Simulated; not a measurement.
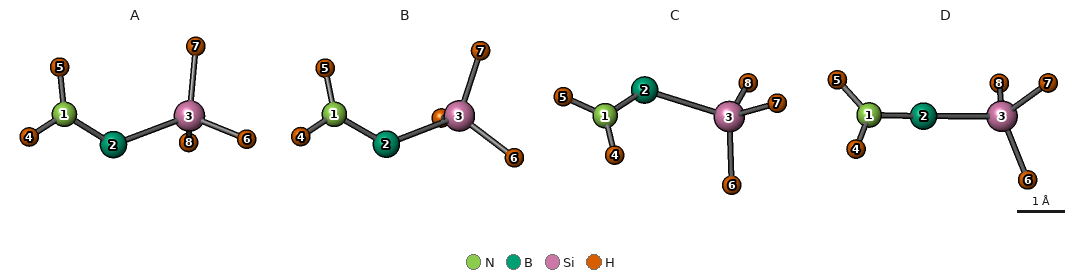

4 geometries from a converged minimum-energy path of BSiNH₅ (multiplicity 2), shuffled. Style: ball-and-stick. Shown at a tilt.

These are results of an electronic-structure code, UKS BHLYP-D4/def2-SVP, not measurements. Settings: 7 movable images; climbing image; force threshold 0.03 eV/Å; iteration limit 60; starting path through a guess of the saddle point.

**Which frame is the top of the path?**

D. In order along the path, whose images run from 0 to 8: A (image 0, 0.000 eV), B (image 1, +0.021 eV), D (image 4, +0.215 eV), C (image 6, +0.031 eV). The motion is an in-plane inversion: the angle N1–B2–Si3 opens from 134° to 178° on the way and closes on the other side (134° at the end). No bond forms or breaks between the ends. Bond angles that change up to the highest image, for instance: N1–B2–Si3 134.0° → 178.3°, B2–Si3–H7 114.9° → 106.1°.

Wall time of the runs: BHLYP-D4/def2-SVP vibrational analysis, 33 s; BHLYP-D4/def2-SVP path search (8 atoms), 1.7 min. They ran on one thread of AMD EPYC 9R45 (Zen 5). Each time covers all that its run computed. The hosts were shared, and the program was a development build.
